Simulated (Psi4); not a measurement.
## CH₅FGeO: molecular dynamics (part 1 of 2)

System: CH₅FGeO, SMILES [CH3][GeH]([OH])[F].
Method: CAM-B3LYP/STO-3G, RKS (Psi4 1.11).

The geometry comes from this level: PBE0-D4/def2-TZVP (4 decimals).

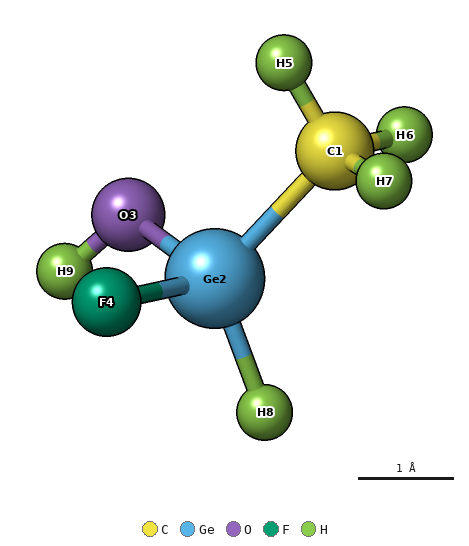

The starting structure (ball-and-stick view, seen at a tilt; atoms are numbered from 1 in the order of the input). Sticks mark near contacts.

Input (ch5fgeo_ase.py)
```python
import numpy as np
from ase.calculators.psi4 import Psi4
from ase.io import read
from ase import units
from ase.md.velocitydistribution import MaxwellBoltzmannDistribution, Stationary
from ase.md.verlet import VelocityVerlet

atoms = read('ch5fgeo.sdf')
calc = Psi4(atoms=atoms, method='cam-b3lyp', basis='STO-3G', memory='1600MB', num_threads=1, charge=0, multiplicity=1, label='psi4-calc', reference='rks')
calc.psi4.set_options({'df_basis_scf': 'def2-universal-jkfit'})
atoms.calc = calc

MaxwellBoltzmannDistribution(atoms, temperature_K=600.0, rng=np.random.default_rng(707))
Stationary(atoms)
dyn = VelocityVerlet(atoms, 0.25 * units.fs)
def show():
    ep, ek = atoms.get_potential_energy(), atoms.get_kinetic_energy()
    print(f'step {dyn.nsteps:3d}  Epot {ep:14.6f}  Ekin {ek:9.6f}  Etot {ep + ek:14.6f} eV  T {atoms.get_temperature():7.1f} K')
dyn.attach(show)
dyn.run(40)
```

File ch5fgeo.sdf
```

     RDKit          3D

  9  8  0  0  0  0  0  0  0  0999 V2000
   -0.6690    0.9769   -0.5842 C   0  0  0  0  0  0  0  0  0  0  0  0
    0.0883   -0.6437    0.1215 Ge  0  0  2  0  0  4  0  0  0  0  0  0
    1.2700   -0.1707    1.3455 O   0  0  0  0  0  0  0  0  0  0  0  0
    0.9744   -1.4386   -1.1538 F   0  0  0  0  0  0  0  0  0  0  0  0
    0.1389    1.6249   -0.9246 H   0  0  0  0  0  0  0  0  0  0  0  0
   -1.2379    1.4935    0.1897 H   0  0  0  0  0  0  0  0  0  0  0  0
   -1.3271    0.7513   -1.4235 H   0  0  0  0  0  0  0  0  0  0  0  0
   -0.8655   -1.7251    0.6568 H   0  0  0  0  0  0  0  0  0  0  0  0
    1.7165   -0.9147    1.7555 H   0  0  0  0  0  0  0  0  0  0  0  0
  2  1  1  0
  3  2  1  0
  4  2  1  0
  5  1  1  0
  6  1  1  0
  7  1  1  0
  2  8  1  1
  9  3  1  0
M  END
$$$$
```

Run on 1 thread of Intel Xeon (Sapphire Rapids), 32 GiB of memory available, shared host.

Run as:
```bash
python ch5fgeo_ase.py
```

Log
```
gradient() will perform analytic gradient computation.

   => Loading Basis Set <=

    Name: STO-3G
    Role: ORBITAL
    Keyword: BASIS

         ---------------------------------------------------------
                                   SCF
                              RKS Reference
                        1 Threads,   1525 MiB Core
         ---------------------------------------------------------

  ==> Geometry <==

    Molecular point group: c1
    Full point group: C1

    Geometry (in Angstrom), charge = 0, multiplicity = 1:

       Center              X                  Y                   Z               Mass
    ------------   -----------------  -----------------  -----------------  -----------------
         C           -0.926099263786     1.385379317983    -0.490927479110    12.000000000000
         GE          -0.209448085422    -0.131690730249     0.110048811854    73.921177761000
         O            0.976344578930     0.389432403059     1.253191596897    15.994914619570
         F            0.714430730489    -0.890999000067    -1.178234496812    18.998403162730
         H           -0.032314976479     2.014220100242    -0.598438383666     1.007825032230
         H           -1.509977007950     1.974588478241     0.214140912467     1.007825032230
         H           -1.430457630102     1.512945291343    -1.423101628688     1.007825032230
         H           -1.005634020500    -1.287665724537     0.443657382469     1.007825032230
         H            1.404771324985    -0.434858490882     1.459069139441     1.007825032230

  Running in c1 symmetry.

  Rotational constants: A =      0.20060  B =      0.17891  C =      0.11905 [cm^-1]
  Rotational constants: A =   6013.95170  B =   5363.57537  C =   3569.02778 [MHz]
  Nuclear repulsion =  326.465241254844045

  Charge       = 0
  Multiplicity = 1
  Electrons    = 60
  Nalpha       = 30
  Nbeta        = 30

  ==> Algorithm <==

  SCF Algorithm Type is DF.
  DIIS enabled.
  MOM disabled.
  Fractional occupation disabled.
  Guess Type is SAD.
  Energy threshold   = 1.00e-08
  Density threshold  = 1.00e-08
  Integral threshold = 1.00e-12

  ==> Primary Basis <==

  Basis Set: STO-3G
    Blend: STO-3G
    Number of shells: 22
    Number of basis functions: 38
    Number of Cartesian functions: 39
    Spherical Harmonics?: true
    Max angular momentum: 2

  ==> DFT Potential <==

   => LibXC <=

    Version 7.1.2

   => Composite Functional: CAM-B3LYP <=

    CAM-B3LYP Hyb-GGA Exchange-Correlation Functional

    Deriv               =              1
    GGA                 =           TRUE
    Meta                =          FALSE

    Exchange Hybrid     =           TRUE
    MP2 Hybrid          =          FALSE

   => Exchange Functionals <=

    0.3500         Becke 88 [omega = 0.3300]
    0.4600   Short-range recipe for B88 functional - erf [omega = 0.3300]

   => Exact (HF) Exchange <=

    0.4600            HF,LR [omega = 0.3300]
    0.1900               HF

   => Correlation Functionals <=

    0.1900   Vosko, Wilk & Nusair (VWN5)
    0.8100   Lee, Yang & Parr

   => LibXC Density Thresholds  <==

    XC_HYB_GGA_XC_CAM_B3LYP:  1.00E-14

   => Molecular Quadrature <=

    Radial Scheme          =       TREUTLER
    Pruning Scheme         =           NONE
    Nuclear Scheme         =       TREUTLER

    Blocking Scheme        =         OCTREE
    BS radius alpha        =              1
    Pruning alpha          =              1
    Radial Points          =             75
    Spherical Points       =            302
    Total Points           =         192031
    Total Blocks           =           1493
    Max Points             =            256
    Max Functions          =             36
    Weights Tolerance      =       1.00E-15

   => Loading Basis Set <=

    Name: DEF2-UNIVERSAL-JKFIT
    Role: JKFIT
    Keyword: DF_BASIS_SCF

  ==> Integral Setup <==

  DFHelper Memory: AOs need 0.021 GiB; user supplied 0.962 GiB.
  SCF_SUBTYPE=INCORE selected. In-core MEM_DF algorithm will be used.
  Using in-core AOs.

  ==> MemDFJK: Density-Fitted J/K Matrices <==

    J tasked:                   Yes
    K tasked:                   Yes
    wK tasked:                  Yes
    Omega:                3.300E-01
    Memory [MiB]:               985
    Algorithm:                 Core
    Schwarz Cutoff:           1E-12
    Mask sparsity (%):       2.4931
    Fitting Condition:        1E-10

   => Auxiliary Basis Set <=

  Basis Set: DEF2-UNIVERSAL-JKFIT
    Blend: DEF2-UNIVERSAL-JKFIT
    Number of shells: 165
    Number of basis functions: 585
    Number of Cartesian functions: 746
    Spherical Harmonics?: true
    Max angular momentum: 5

  Cached 100.0% of DFT collocation blocks in 0.155 [GiB].

  Minimum eigenvalue in the overlap matrix is 2.1370427397E-01.
  Reciprocal condition number of the overlap matrix is 8.8689927316E-02.
    Using symmetric orthogonalization.

  ==> Pre-Iterations <==

  SCF Guess: Superposition of Atomic Densities via on-the-fly atomic UHF (no occupation information).

   -------------------------
    Irrep   Nso     Nmo
   -------------------------
     A         38      38
   -------------------------
    Total      38      38
   -------------------------

  ==> Iterations <==

                           Total Energy        Delta E     RMS |[F,P]|

   @DF-RKS iter SAD: -2263.16540361613943   -2.26317e+03   0.00000e+00
   @DF-RKS iter   1: -2265.95193876440044   -2.78654e+00   1.63183e-02 DIIS/ADIIS
   @DF-RKS iter   2: -2266.17112750682736   -2.19189e-01   7.66923e-03 DIIS/ADIIS
   @DF-RKS iter   3: -2266.22162185712568   -5.04944e-02   1.43656e-03 DIIS/ADIIS
   @DF-RKS iter   4: -2266.22343481796815   -1.81296e-03   2.68699e-04 DIIS/ADIIS
   @DF-RKS iter   5: -2266.22350721237035   -7.23944e-05   5.40557e-05 DIIS
   @DF-RKS iter   6: -2266.22351018661629   -2.97425e-06   1.70187e-05 DIIS
   @DF-RKS iter   7: -2266.22351056827301   -3.81657e-07   1.98819e-06 DIIS
   @DF-RKS iter   8: -2266.22351057621972   -7.94671e-09   1.00912e-06 DIIS
   @DF-RKS iter   9: -2266.22351057746482   -1.24510e-09   1.39277e-07 DIIS
   @DF-RKS iter  10: -2266.22351057750757   -4.27463e-11   1.26278e-08 DIIS
   @DF-RKS iter  11: -2266.22351057750529    2.27374e-12   2.08963e-09 DIIS
  Energy and wave function converged.

  ==> Post-Iterations <==

   Electrons on quadrature grid:
      Ntotal   =   60.0000154059 ; deviation = 1.541e-05

    Orbital Energies [Eh]
    ---------------------

    Doubly Occupied:

       1A   -394.273053     2A    -48.112456     3A    -43.763434
       4A    -43.762714     5A    -43.762258     6A    -24.318132
       7A    -18.896165     8A    -10.032422     9A     -5.654104
      10A     -3.881509    11A     -3.880448    12A     -3.879604
      13A     -1.081358    14A     -1.014758    15A     -0.757916
      16A     -0.541721    17A     -0.478979    18A     -0.440607
      19A     -0.433671    20A     -0.404663    21A     -0.368157
      22A     -0.345093    23A     -0.339590    24A     -0.332457
      25A     -0.313598    26A     -0.300994    27A     -0.271189
      28A     -0.216183    29A     -0.210904    30A     -0.206531

    Virtual:

      31A      0.284039    32A      0.316698    33A      0.388655
      34A      0.460908    35A      0.499864    36A      0.534929
      37A      0.576698    38A      0.629451

    Final Occupation by Irrep:
              A
    DOCC [    30 ]
    NA   [    30 ]
    NB   [    30 ]

  @DF-RKS Final Energy: -2266.22351057750529

   => Energetics <=

    Nuclear Repulsion Energy =            326.4652412548440452
    One-Electron Energy =               -3824.5321957033329454
    Two-Electron Energy =                1313.6385181268078668
    DFT Exchange-Correlation Energy =     -81.7950742558247299
    Empirical Dispersion Energy =           0.0000000000000000
    VV10 Nonlocal Energy =                  0.0000000000000000
    Total Energy =                      -2266.2235105775057491

Computation Completed

Properties will be evaluated at   0.000000,   0.000000,   0.000000 [a0]

Properties computed using the SCF density matrix

 Multipole Moments:

 ------------------------------------------------------------------------------------
     Multipole            Electronic (a.u.)      Nuclear  (a.u.)        Total (a.u.)
 ------------------------------------------------------------------------------------

 L = 1.  Multiply by 2.5417464519 to convert [e a0] to [Debye]
 Dipole X            :          0.8503954           -1.1185543           -0.2681588
 Dipole Y            :         -5.7615229            5.6198006           -0.1417223
 Dipole Z            :          0.0719800            0.1752661            0.2472461
 Magnitude           :                                                    0.3913119

 ------------------------------------------------------------------------------------

	total time  =          4 seconds =       0.07 minutes

         ------------------------------------------------------------
                                   SCF GRAD
         ------------------------------------------------------------

  ==> Geometry <==

    Molecular point group: c1
    Full point group: C1

    Geometry (in Angstrom), charge = 0, multiplicity = 1:

       Center              X                  Y                   Z               Mass
    ------------   -----------------  -----------------  -----------------  -----------------
         C           -0.926099263786     1.385379317983    -0.490927479110    12.000000000000
         GE          -0.209448085422    -0.131690730249     0.110048811854    73.921177761000
         O            0.976344578930     0.389432403059     1.253191596897    15.994914619570
         F            0.714430730489    -0.890999000067    -1.178234496812    18.998403162730
         H           -0.032314976479     2.014220100242    -0.598438383666     1.007825032230
         H           -1.509977007950     1.974588478241     0.214140912467     1.007825032230
         H           -1.430457630102     1.512945291343    -1.423101628688     1.007825032230
         H           -1.005634020500    -1.287665724537     0.443657382469     1.007825032230
         H            1.404771324985    -0.434858490882     1.459069139441     1.007825032230

  Nuclear repulsion =  326.465241254844045

  ==> Basis Set <==

  Basis Set: STO-3G
    Blend: STO-3G
    Number of shells: 22
    Number of basis functions: 38
    Number of Cartesian functions: 39
    Spherical Harmonics?: true
    Max angular momentum: 2

  ==> DFJKGrad: Density-Fitted SCF Gradients <==

    Gradient:                    1
    J tasked:                  Yes
    K tasked:                  Yes
    wK tasked:                 Yes
    Omega:               3.300E-01
    Integrals threads:           1
    Memory [MiB]:             1144
    Schwarz Cutoff:          1E-12
    Fitting Condition:       1E-10

   => Auxiliary Basis Set <=

  Basis Set: DEF2-UNIVERSAL-JKFIT
    Blend: DEF2-UNIVERSAL-JKFIT
    Number of shells: 165
    Number of basis functions: 585
    Number of Cartesian functions: 746
    Spherical Harmonics?: true
    Max angular momentum: 5

  ==> DFT Potential <==

   => LibXC <=

    Version 7.1.2

   => Composite Functional: CAM-B3LYP <=

    CAM-B3LYP Hyb-GGA Exchange-Correlation Functional

    Deriv               =              1
    GGA                 =           TRUE
    Meta                =          FALSE

    Exchange Hybrid     =           TRUE
    MP2 Hybrid          =          FALSE

   => Exchange Functionals <=

    0.3500         Becke 88 [omega = 0.3300]
    0.4600   Short-range recipe for B88 functional - erf [omega = 0.3300]

   => Exact (HF) Exchange <=

    0.4600            HF,LR [omega = 0.3300]
    0.1900               HF

   => Correlation Functionals <=

    0.1900   Vosko, Wilk & Nusair (VWN5)
    0.8100   Lee, Yang & Parr

   => LibXC Density Thresholds  <==

    XC_HYB_GGA_XC_CAM_B3LYP:  1.00E-14

   => Molecular Quadrature <=

    Radial Scheme          =       TREUTLER
    Pruning Scheme         =           NONE
    Nuclear Scheme         =       TREUTLER

    Blocking Scheme        =         OCTREE
    BS radius alpha        =              1
    Pruning alpha          =              1
    Radial Points          =             75
    Spherical Points       =            302
    Total Points           =         192031
    Total Blocks           =           1493
    Max Points             =            256
    Max Functions          =             36
    Weights Tolerance      =       1.00E-15

  -Total Gradient:
     Atom            X                  Y                   Z
    ------   -----------------  -----------------  -----------------
       1       -0.023906430007    -0.035455405688    -0.016937548788
       2        0.007680881585     0.038165373625     0.027861616016
       3        0.037442432034    -0.053081170130     0.019751303687
       4        0.004487979947    -0.013368787738    -0.011989074946
       5        0.001634108517    -0.005770715335     0.004621720026
       6        0.006236345424     0.007062297466    -0.008096822839
       7        0.010951137456     0.015198443006     0.019534170364
       8       -0.001511411980    -0.013214042811    -0.008091389649
       9       -0.043100476867     0.060367820896    -0.026655611652

	total time  =          1 seconds =       0.02 minutes
```

Standard output
```
step   0  Epot  -61667.219550  Ekin  0.975629  Etot  -61666.243921 eV  T   838.6 K
step   1  Epot  -61667.214844  Ekin  0.971231  Etot  -61666.243613 eV  T   834.9 K
step   2  Epot  -61667.204891  Ekin  0.961588  Etot  -61666.243302 eV  T   826.6 K
step   3  Epot  -61667.193964  Ekin  0.950903  Etot  -61666.243061 eV  T   817.4 K
step   4  Epot  -61667.185396  Ekin  0.942465  Etot  -61666.242931 eV  T   810.1 K
step   5  Epot  -61667.180865  Ekin  0.937938  Etot  -61666.242927 eV  T   806.2 K
step   6  Epot  -61667.180189  Ekin  0.937169  Etot  -61666.243019 eV  T   805.6 K
step   7  Epot  -61667.181697  Ekin  0.938535  Etot  -61666.243162 eV  T   806.8 K
step   8  Epot  -61667.182937  Ekin  0.939638  Etot  -61666.243300 eV  T   807.7 K
step   9  Epot  -61667.181488  Ekin  0.938091  Etot  -61666.243397 eV  T   806.4 K
step  10  Epot  -61667.175566  Ekin  0.932139  Etot  -61666.243428 eV  T   801.3 K
step  11  Epot  -61667.164375  Ekin  0.920982  Etot  -61666.243393 eV  T   791.7 K
step  12  Epot  -61667.148124  Ekin  0.904816  Etot  -61666.243308 eV  T   777.8 K
step  13  Epot  -61667.127822  Ekin  0.884631  Etot  -61666.243191 eV  T   760.4 K
step  14  Epot  -61667.104980  Ekin  0.861913  Etot  -61666.243068 eV  T   740.9 K
step  15  Epot  -61667.081261  Ekin  0.838310  Etot  -61666.242951 eV  T   720.6 K
step  16  Epot  -61667.058211  Ekin  0.815355  Etot  -61666.242856 eV  T   700.9 K
step  17  Epot  -61667.037046  Ekin  0.794254  Etot  -61666.242792 eV  T   682.7 K
step  18  Epot  -61667.018535  Ekin  0.775775  Etot  -61666.242760 eV  T   666.9 K
step  19  Epot  -61667.002965  Ekin  0.760208  Etot  -61666.242757 eV  T   653.5 K
step  20  Epot  -61666.990190  Ekin  0.747404  Etot  -61666.242786 eV  T   642.5 K
step  21  Epot  -61666.979705  Ekin  0.736873  Etot  -61666.242833 eV  T   633.4 K
step  22  Epot  -61666.970822  Ekin  0.727925  Etot  -61666.242898 eV  T   625.7 K
step  23  Epot  -61666.962810  Ekin  0.719839  Etot  -61666.242971 eV  T   618.8 K
step  24  Epot  -61666.955088  Ekin  0.712038  Etot  -61666.243050 eV  T   612.1 K
step  25  Epot  -61666.947367  Ekin  0.704235  Etot  -61666.243132 eV  T   605.4 K
step  26  Epot  -61666.939744  Ekin  0.696525  Etot  -61666.243219 eV  T   598.7 K
step  27  Epot  -61666.932709  Ekin  0.689390  Etot  -61666.243319 eV  T   592.6 K
step  28  Epot  -61666.927051  Ekin  0.683609  Etot  -61666.243442 eV  T   587.6 K
step  29  Epot  -61666.923682  Ekin  0.680083  Etot  -61666.243598 eV  T   584.6 K
step  30  Epot  -61666.923407  Ekin  0.679619  Etot  -61666.243788 eV  T   584.2 K
step  31  Epot  -61666.926755  Ekin  0.682745  Etot  -61666.244010 eV  T   586.9 K
step  32  Epot  -61666.933860  Ekin  0.689617  Etot  -61666.244243 eV  T   592.8 K
step  33  Epot  -61666.944528  Ekin  0.700061  Etot  -61666.244467 eV  T   601.8 K
step  34  Epot  -61666.958370  Ekin  0.713719  Etot  -61666.244651 eV  T   613.5 K
step  35  Epot  -61666.975000  Ekin  0.730217  Etot  -61666.244783 eV  T   627.7 K
step  36  Epot  -61666.994115  Ekin  0.749249  Etot  -61666.244865 eV  T   644.1 K
step  37  Epot  -61667.015391  Ekin  0.770473  Etot  -61666.244918 eV  T   662.3 K
step  38  Epot  -61667.038218  Ekin  0.793249  Etot  -61666.244969 eV  T   681.9 K
step  39  Epot  -61667.061360  Ekin  0.816318  Etot  -61666.245041 eV  T   701.7 K
step  40  Epot  -61667.082764  Ekin  0.837623  Etot  -61666.245141 eV  T   720.0 K
```

Trajectory as extended XYZ (Å, eV, eV/Å), 24 of the 41 frames kept, from step=0 to step=40
```
9
Properties=species:S:1:pos:R:3:forces:R:3 step=0 energy=-61667.22005
C    -0.6690    0.9769   -0.5842    0.7356  -1.6014   0.8892
Ge    0.0883   -0.6437    0.1215    0.1212  -1.1112   0.4004
O     1.2700   -0.1707    1.3455   -2.2114   2.7923  -2.2192
F     0.9744   -1.4386   -1.1538   -0.5366   0.6056   0.8882
H     0.1389    1.6249   -0.9246   -0.0674   0.2247  -0.1005
H    -1.2379    1.4935    0.1897   -0.0999   0.2024  -0.0797
H    -1.3271    0.7513   -1.4235   -0.0983   0.1551  -0.1011
H    -0.8655   -1.7251    0.6568    1.0657   1.5100  -0.6871
H     1.7165   -0.9147    1.7555    1.0949  -2.7655   1.0123
```

The Psi4 run behind this (9 atoms in its input) needed 3.3 min of wall time on one thread of Intel Xeon Platinum 8488C (Sapphire Rapids). The machine was shared, so the time is rough.
